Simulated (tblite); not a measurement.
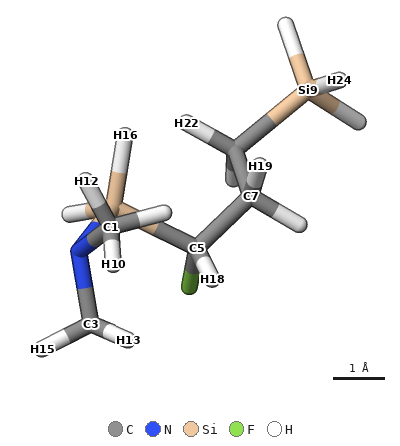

Fig. 1: The structure as given in the input (stick view, seen at a tilt; atoms are numbered from 1 in the order of the input).

**Run report: C5H16FNSi2, geometry relaxation (part 1 of 4)**

System: C5H16FNSi2.
Method: GFN2-xTB geometry optimisation, gas phase (tblite 0.8.0).

It belongs to a series of runs on one base structure; here: H on C replaced by CH2SiH3.

Input:
```
{"job": {"kind": "relax", "xc": "GFN2-xTB", "basis": "xTB"}, "charge": 0, "multiplicity": 1}
C     -2.697100     1.225500     0.371800
N     -2.574600     0.021400    -0.424900
C     -2.965700    -1.125900     0.390900
Si    -0.874700    -0.134700    -0.973700
C      0.083100    -0.833300     0.481400
F      0.354700    -2.155600     0.219600
C      1.363400    -0.087700     0.688200
C      2.271900    -0.155200    -0.510100
Si     3.807300     0.814700    -0.050400
H     -3.494100     1.187400     1.143200
H     -1.737700     1.384800     0.915300
H     -2.857100     2.119500    -0.266500
H     -3.102500    -0.808700     1.441400
H     -2.137200    -1.871500     0.280400
H     -3.913300    -1.503000    -0.032600
H     -0.282300     1.143200    -1.352100
H     -0.782800    -1.077100    -2.083400
H     -0.521600    -0.723300     1.403400
H      1.178800     0.973200     0.954400
H      1.851900    -0.531000     1.602600
H      2.589400    -1.203800    -0.692900
H      1.788800     0.248300    -1.426000
H      4.414000     1.401200    -1.243700
H      3.494300     1.853700     0.916800
H      4.732200    -0.137900     0.592200
```

The first line tells a small driver script what to run in tblite; the rest is the geometry in Å.

Run on 1 CPU thread, shared host.

Launch command:
```bash
OMP_NUM_THREADS=1 python <driver script> task.json out
```

Log:
```
step      E/eV     max force
  0    -815.03998    1.717
  1    -815.23588    0.913
  2    -815.36606    0.696
  3    -815.43840    0.712
  4    -815.49764    0.543
  5    -815.53072    0.431
  6    -815.56571    0.422
  7    -815.59424    0.419
  8    -815.62385    0.440
  9    -815.65262    0.434
 10    -815.68015    0.326
 11    -815.70269    0.319
 12    -815.72049    0.258
 13    -815.73577    0.222
 14    -815.75034    0.229
 15    -815.76432    0.231
 16    -815.77796    0.248
 17    -815.79140    0.295
 18    -815.80507    0.273
 19    -815.82064    0.251
 20    -815.83915    0.249
 21    -815.86072    0.277
 22    -815.88387    0.327
 23    -815.90404    0.276
 24    -815.91941    0.217
 25    -815.93228    0.226
 26    -815.94305    0.199
 27    -815.95166    0.203
 28    -815.95885    0.193
 29    -815.96576    0.164
 30    -815.97287    0.195
 31    -815.98087    0.156
 32    -815.98607    0.123
 33    -815.98945    0.107
 34    -815.99203    0.107
 35    -815.99534    0.117
 36    -815.99937    0.129
 37    -816.00340    0.114
 38    -816.00663    0.129
 39    -816.00941    0.118
 40    -816.01259    0.132
 41    -816.01664    0.159
 42    -816.02052    0.123
 43    -816.02363    0.104
 44    -816.02626    0.115
 45    -816.03054    0.133
 46    -816.03563    0.174
 47    -816.04035    0.156
 48    -816.04317    0.146
 49    -816.04532    0.139
 50    -816.04739    0.113
 51    -816.05126    0.111
 52    -816.05378    0.093
 53    -816.05649    0.095
 54    -816.05897    0.093
 55    -816.06130    0.086
 56    -816.06324    0.078
 57    -816.06513    0.091
 58    -816.06688    0.102
 59    -816.06771    0.147
 60    -816.06916    0.082
 61    -816.07010    0.069
 62    -816.07227    0.065
 63    -816.07347    0.072
 64    -816.07480    0.074
 65    -816.07585    0.064
 66    -816.07703    0.059
 67    -816.07817    0.057
 68    -816.07902    0.053
 69    -816.07962    0.070
 70    -816.08020    0.074
 71    -816.08107    0.057
 72    -816.08187    0.051
 73    -816.08244    0.042
 74    -816.08287    0.038
 75    -816.08329    0.055
 76    -816.08371    0.056
 77    -816.08404    0.035
 78    -816.08429    0.036
 79    -816.08448    0.038
 80    -816.08468    0.036
 81    -816.08488    0.030
 82    -816.08505    0.025
 83    -816.08523    0.028
 84    -816.08544    0.027
 85    -816.08564    0.028
 86    -816.08579    0.026
 87    -816.08590    0.023
 88    -816.08603    0.021
 89    -816.08622    0.033
 90    -816.08647    0.033
 91    -816.08672    0.037
 92    -816.08700    0.043
 93    -816.08735    0.050
 94    -816.08783    0.052
 95    -816.08848    0.055
 96    -816.08922    0.061
 97    -816.09010    0.080
 98    -816.09130    0.086
 99    -816.09307    0.105
100    -816.09487    0.130
101    -816.09539    0.147
102    -816.09783    0.183
103    -816.09960    0.127
104    -816.10138    0.087
105    -816.10570    0.221
106    -816.10937    0.122
107    -816.11315    0.159
108    -816.11711    0.211
109    -816.11981    0.141
110    -816.12203    0.213
111    -816.12541    0.155
112    -816.12934    0.115
113    -816.13104    0.163
114    -816.13265    0.094
115    -816.13434    0.086
116    -816.13675    0.106
117    -816.13967    0.117
118    -816.14182    0.099
119    -816.14423    0.080
120    -816.14655    0.082
121    -816.14854    0.113
122    -816.14968    0.154
123    -816.15151    0.090
124    -816.15276    0.075
125    -816.15439    0.073
126    -816.15571    0.092
127    -816.15737    0.077
128    -816.15851    0.104
129    -816.15962    0.069
130    -816.16070    0.069
131    -816.16191    0.051
132    -816.16255    0.060
133    -816.16344    0.069
134    -816.16436    0.065
135    -816.16555    0.078
136    -816.16690    0.081
137    -816.16837    0.100
138    -816.16953    0.090
139    -816.17041    0.067
140    -816.17123    0.068
141    -816.17217    0.095
142    -816.17332    0.100
143    -816.17468    0.060
144    -816.17563    0.070
145    -816.17704    0.073
146    -816.17848    0.069
147    -816.17956    0.062
148    -816.18020    0.051
149    -816.18073    0.054
150    -816.18127    0.057
151    -816.18184    0.054
152    -816.18238    0.046
153    -816.18294    0.060
154    -816.18361    0.081
155    -816.18440    0.073
156    -816.18497    0.048
157    -816.18534    0.048
158    -816.18561    0.040
159    -816.18586    0.045
160    -816.18614    0.045
161    -816.18646    0.046
162    -816.18686    0.049
163    -816.18738    0.052
164    -816.18806    0.055
165    -816.18896    0.069
166    -816.19013    0.077
167    -816.19152    0.073
168    -816.19298    0.075
169    -816.19427    0.060
170    -816.19534    0.059
171    -816.19613    0.063
172    -816.19678    0.056
173    -816.19732    0.047
174    -816.19774    0.038
175    -816.19810    0.047
176    -816.19868    0.042
177    -816.19925    0.042
178    -816.19985    0.045
179    -816.20021    0.035
180    -816.20048    0.040
181    -816.20074    0.028
182    -816.20108    0.024
183    -816.20130    0.024
184    -816.20159    0.034
185    -816.20185    0.036
186    -816.20209    0.029
187    -816.20232    0.026
188    -816.20259    0.026
189    -816.20295    0.037
190    -816.20345    0.050
191    -816.20403    0.057
192    -816.20459    0.071
193    -816.20520    0.070
194    -816.20597    0.062
195    -816.20683    0.075
196    -816.20765    0.075
197    -816.20831    0.060
198    -816.20890    0.051
199    -816.20933    0.067
200    -816.20986    0.069
201    -816.21037    0.046
202    -816.21111    0.052
203    -816.21140    0.048
204    -816.21189    0.050
205    -816.21235    0.035
206    -816.21262    0.034
207    -816.21288    0.032
208    -816.21319    0.027
209    -816.21337    0.043
210    -816.21355    0.035
211    -816.21372    0.029
212    -816.21388    0.027
213    -816.21396    0.021
214    -816.21404    0.019
215    -816.21412    0.020
216    -816.21420    0.017
217    -816.21427    0.018
218    -816.21434    0.019
219    -816.21442    0.023
220    -816.21450    0.024
221    -816.21458    0.019
222    -816.21466    0.021
223    -816.21474    0.021
224    -816.21483    0.022
225    -816.21491    0.016
226    -816.21496    0.014
227    -816.21500    0.016
228    -816.21505    0.017
229    -816.21510    0.013
230    -816.21513    0.009
```

Trajectory as extended XYZ (Å, eV, eV/Å), 33 of the 231 frames kept, from step=0 to step=230:
```
25
Properties=species:S:1:pos:R:3:forces:R:3 step=0 energy=-815.03998
C    -2.6971    1.2255    0.3718    0.3550   1.2260   0.3880
N    -2.5746    0.0214   -0.4249    1.0040   0.2580   0.1550
C    -2.9657   -1.1259    0.3909    0.3100  -0.5370  -0.5590
Si   -0.8747   -0.1347   -0.9737   -1.2940   0.2090  -1.1090
C     0.0831   -0.8333    0.4814   -0.3390   0.8010   0.3460
F     0.3547   -2.1556    0.2196   -0.0010  -0.5140   0.4350
C     1.3634   -0.0877    0.6882    0.5950   0.0320   1.3500
C     2.2719   -0.1552   -0.5101    0.4290  -0.3210  -0.4900
Si    3.8073    0.8147   -0.0504    0.9590  -0.0150  -0.1080
H    -3.4941    1.1874    1.1432    0.2580  -0.0760  -0.7310
H    -1.7377    1.3848    0.9153   -0.5860   0.3400   0.1260
H    -2.8571    2.1195   -0.2665    0.0000  -0.5620   0.2540
H    -3.1025   -0.8087    1.4414    0.1050  -0.5870  -0.4600
H    -2.1372   -1.8715    0.2804   -1.3100   0.0450   0.4850
H    -3.9133   -1.5030   -0.0326    0.3640  -0.1310   0.4190
H    -0.2823    1.1432   -1.3521   -0.2880   0.2170   0.0230
H    -0.7828   -1.0771   -2.0834   -0.1860  -0.0470   0.0170
H    -0.5216   -0.7233    1.4034    0.2260  -0.6410  -0.1160
H     1.1788    0.9732    0.9544   -0.2780  -0.5280  -0.2030
H     1.8519   -0.5310    1.6026   -0.0220   0.3080  -0.7920
H     2.5894   -1.2038   -0.6929   -0.5220   0.5290  -0.1040
H     1.7888    0.2483   -1.4260    0.2220  -0.4340   0.6280
H     4.4140    1.4012   -1.2437    0.0500   0.0270   0.0050
H     3.4943    1.8537    0.9168   -0.0340   0.2220   0.0920
H     4.7322   -0.1379    0.5922   -0.0180   0.1780  -0.0510
25
Properties=species:S:1:pos:R:3:forces:R:3 step=7 energy=-815.59424
C    -2.6640    1.2847    0.3952   -0.0830   0.0450   0.0200
N    -2.5008    0.0489   -0.3715    0.2290  -0.1150   0.2410
C    -2.9699   -1.1349    0.3574   -0.0140  -0.1170   0.0580
Si   -0.8986   -0.1329   -1.0440   -0.1650  -0.0480  -0.0190
C     0.0865   -0.8154    0.4649    0.1470   0.0020   0.1560
F     0.3328   -2.1700    0.2893    0.1560  -0.3550  -0.1540
C     1.3905   -0.0924    0.7163    0.1480  -0.0080   0.2020
C     2.3276   -0.1517   -0.4773   -0.0460  -0.0500  -0.1240
Si    3.8968    0.8292   -0.0562    0.0780  -0.1830  -0.1050
H    -3.5234    1.1856    1.0609    0.0340   0.0890  -0.1070
H    -1.7742    1.5219    1.0121   -0.3910  -0.0100  -0.1510
H    -2.8546    2.1204   -0.2880    0.1230  -0.1970   0.0990
H    -3.0975   -0.8998    1.4153   -0.0910  -0.0270   0.0140
H    -2.2625   -1.9682    0.3164   -0.0980   0.1190  -0.1730
H    -3.9223   -1.5088   -0.0330    0.0250   0.2610  -0.0710
H    -0.3761    1.2006   -1.3710   -0.1830  -0.1060  -0.0570
H    -0.8495   -1.1191   -2.1287   -0.1200   0.1480   0.1340
H    -0.5102   -0.7984    1.3873   -0.0780   0.1920  -0.0470
H     1.1386    0.9481    0.9506    0.0580  -0.1180   0.0230
H     1.9069   -0.5282    1.5813   -0.1340   0.0700  -0.0130
H     2.5338   -1.1995   -0.7093    0.1080   0.0590   0.1030
H     1.8067    0.2280   -1.3561    0.0730   0.1770  -0.0300
H     4.4606    1.4255   -1.2728    0.0430  -0.0620   0.1200
H     3.5161    1.8768    0.8980    0.1030   0.0560  -0.0540
H     4.7955   -0.1261    0.6081    0.0780   0.1780  -0.0670
25
Properties=species:S:1:pos:R:3:forces:R:3 step=14 energy=-815.75034
C    -2.7059    1.2961    0.4096   -0.0730   0.1570   0.0420
N    -2.4087    0.0317   -0.2247   -0.1400  -0.0040  -0.1810
C    -3.0038   -1.1404    0.3727   -0.1430  -0.1330   0.0720
Si   -0.9001   -0.1661   -1.0188    0.0380  -0.0520   0.0160
C     0.1423   -0.8661    0.4502    0.0900   0.0840   0.1400
F     0.3915   -2.2271    0.3005    0.0840  -0.0700  -0.0770
C     1.4308   -0.1226    0.7378    0.0500   0.1000   0.1290
C     2.3716   -0.1414   -0.4556   -0.0060  -0.0710  -0.0280
Si    3.9627    0.8115   -0.0735    0.1110   0.0090  -0.0010
H    -3.6264    1.2214    0.9812   -0.1230   0.0200  -0.0460
H    -1.9108    1.6244    1.0908   -0.0450  -0.0710   0.0680
H    -2.8185    2.0706   -0.3495   -0.0700  -0.0280  -0.0120
H    -3.1556   -1.0011    1.4418   -0.0410  -0.0020   0.1430
H    -2.3719   -2.0193    0.2431    0.0050   0.0810  -0.0550
H    -3.9665   -1.3657   -0.0889   -0.1680   0.0620  -0.0190
H    -0.5408    1.1848   -1.4244    0.1640   0.0630  -0.0350
H    -0.9740   -1.1096   -2.1252   -0.0080  -0.0830  -0.0050
H    -0.5030   -0.7977    1.3385    0.0960  -0.1160   0.0530
H     1.1432    0.9032    0.9740    0.0270   0.0860   0.0200
H     1.9336   -0.5291    1.6257   -0.0850  -0.0740  -0.1630
H     2.5601   -1.1868   -0.7001    0.1260   0.0130  -0.1010
H     1.8580    0.2952   -1.3160    0.0320  -0.0270   0.0250
H     4.5440    1.4095   -1.2699    0.0430  -0.0600  -0.1270
H     3.6084    1.9011    0.8268   -0.0150   0.1670   0.1350
H     4.9290   -0.0524    0.5991    0.0520  -0.0530   0.0050
25
Properties=species:S:1:pos:R:3:forces:R:3 step=22 energy=-815.88387
C    -2.8346    1.3018    0.4011   -0.0940   0.3020   0.0840
N    -2.4414    0.0228   -0.1365   -0.0420   0.1190  -0.0410
C    -3.1450   -1.1245    0.3816    0.0020  -0.1040  -0.0110
Si   -0.9439   -0.1924   -0.9546    0.1640  -0.1300   0.1980
C     0.2164   -0.8998    0.4569    0.0970   0.1370  -0.0150
F     0.5598   -2.2370    0.2276   -0.1150   0.1240  -0.0950
C     1.5056   -0.1266    0.7489   -0.0160  -0.0530   0.0960
C     2.4803   -0.1035   -0.4293   -0.1970  -0.0260   0.0410
Si    4.0890    0.8564   -0.0668   -0.0930  -0.1230  -0.0760
H    -3.8348    1.2773    0.8243   -0.1620  -0.2320  -0.0460
H    -2.1682    1.6589    1.1951    0.0690  -0.0940   0.0110
H    -2.8412    2.0517   -0.3860    0.0790   0.0660  -0.1180
H    -3.2479   -1.1046    1.4717    0.0170   0.1260  -0.0210
H    -2.5817   -2.0185    0.1245   -0.1210  -0.0800  -0.0360
H    -4.1439   -1.1938   -0.0629   -0.0040  -0.0070   0.0620
H    -0.5375    1.1210   -1.4655    0.0240  -0.0860   0.1420
H    -1.0969   -1.1578   -2.0457    0.0410  -0.0270   0.0970
H    -0.3850   -0.9289    1.3885    0.1690  -0.0320  -0.2310
H     1.2272    0.8998    1.0203    0.0300  -0.1830  -0.0190
H     1.9731   -0.5986    1.6216    0.1000   0.1180  -0.0880
H     2.7010   -1.1305   -0.7358   -0.0080   0.0900   0.0940
H     1.9506    0.3518   -1.2695    0.0880   0.0300  -0.0660
H     4.6515    1.3029   -1.3460   -0.0200   0.0500   0.0560
H     3.7479    1.9947    0.7970    0.0850  -0.0260  -0.0630
H     5.0885    0.0015    0.5847   -0.0930   0.0410   0.0470
25
Properties=species:S:1:pos:R:3:forces:R:3 step=29 energy=-815.96576
C    -2.9173    1.3152    0.3834   -0.0150  -0.0430  -0.0550
N    -2.5045    0.0378   -0.1635    0.0510  -0.0590   0.0540
C    -3.2207   -1.1018    0.3753   -0.0270  -0.0210  -0.0030
Si   -0.9554   -0.2091   -0.8760    0.1090  -0.0220   0.0380
C     0.2757   -0.9010    0.4597   -0.0680  -0.0080  -0.0240
F     0.6098   -2.2130    0.1044    0.0580   0.0570   0.0450
C     1.5594   -0.1219    0.7541   -0.0930  -0.1060  -0.0370
C     2.5124   -0.0755   -0.4352   -0.0550  -0.0060   0.0410
Si    4.1220    0.8643   -0.0801    0.0460   0.0230   0.0070
H    -3.9559    1.2381    0.7058    0.0130   0.0920  -0.0230
H    -2.3059    1.6320    1.2396   -0.1060  -0.0960  -0.0290
H    -2.8438    2.0866   -0.3850    0.0120  -0.0660   0.0320
H    -3.2620   -1.0835    1.4720    0.0570   0.0190  -0.0830
H    -2.7337   -2.0248    0.0650    0.0150   0.0580   0.0320
H    -4.2485   -1.1314   -0.0044    0.0200   0.1270   0.0300
H    -0.4645    1.0608   -1.3936   -0.0570   0.1500   0.0360
H    -1.1058   -1.2113   -1.9275    0.0120  -0.0580   0.0160
H    -0.2801   -1.0140    1.4027    0.0290  -0.0220   0.0170
H     1.2711    0.8914    1.0589    0.0460  -0.1540  -0.0340
H     2.0610   -0.6100    1.5964    0.0330   0.1010  -0.0050
H     2.7588   -1.0989   -0.7249   -0.0910   0.0080  -0.0360
H     2.0006    0.3791   -1.2856   -0.0350  -0.0320   0.0000
H     4.6779    1.2676   -1.3702    0.0600   0.0690  -0.0190
H     3.8443    2.0307    0.7632   -0.0010   0.0230  -0.0440
H     5.0942    0.0166    0.6107   -0.0140  -0.0330   0.0420
25
Properties=species:S:1:pos:R:3:forces:R:3 step=36 energy=-815.99937
C    -2.9681    1.3040    0.3586    0.0340  -0.0180  -0.0150
N    -2.5072    0.0303   -0.1492   -0.0160  -0.0100   0.0090
C    -3.2636   -1.0845    0.3739   -0.0050   0.0270   0.0170
Si   -0.9444   -0.2150   -0.8305    0.0100  -0.0030  -0.0050
C     0.3169   -0.9232    0.4704   -0.0780  -0.0430  -0.0790
F     0.6660   -2.2115    0.0536    0.0510  -0.0330   0.0350
C     1.5921   -0.1352    0.7563   -0.0120  -0.0040  -0.0330
C     2.5307   -0.0664   -0.4406    0.0610   0.0470  -0.0430
Si    4.1564    0.8657   -0.0969    0.0270   0.0800   0.0350
H    -4.0324    1.2419    0.5842   -0.0360   0.0220  -0.0830
H    -2.4511    1.5969    1.2767    0.0190   0.0240   0.0700
H    -2.8157    2.0784   -0.3897    0.0580   0.0210  -0.0100
H    -3.2680   -1.0914    1.4697    0.0580  -0.0350   0.0170
H    -2.8387   -2.0206    0.0208   -0.0260   0.0160   0.0000
H    -4.3034   -1.0153    0.0378    0.0170  -0.0390  -0.0210
H    -0.4901    1.0871   -1.3256   -0.0600  -0.0600   0.0410
H    -1.1101   -1.2638   -1.8424    0.0650   0.0870   0.0180
H    -0.2118   -1.0872    1.4188   -0.0150   0.0050   0.0620
H     1.2898    0.8635    1.0736    0.0170   0.0710  -0.0040
H     2.1242   -0.6041    1.5855    0.0140  -0.0490   0.1000
H     2.7587   -1.0873   -0.7499    0.0090  -0.0260  -0.0300
H     2.0120    0.3949   -1.2812   -0.0670   0.0460  -0.0290
H     4.7368    1.2754   -1.3828   -0.0060  -0.0600   0.0830
H     3.9084    2.0729    0.7098   -0.0370  -0.1000  -0.0720
H     5.1018    0.0185    0.6442   -0.0830   0.0320  -0.0630
```

Cost: the GFN2-xTB geometry optimisation behind this (25 atoms in its input) took 2.6 s (wall time) on one thread of Arm Neoverse V1, with a peak memory of 0.19 GiB. The machine was shared with other jobs, which can slow a run.
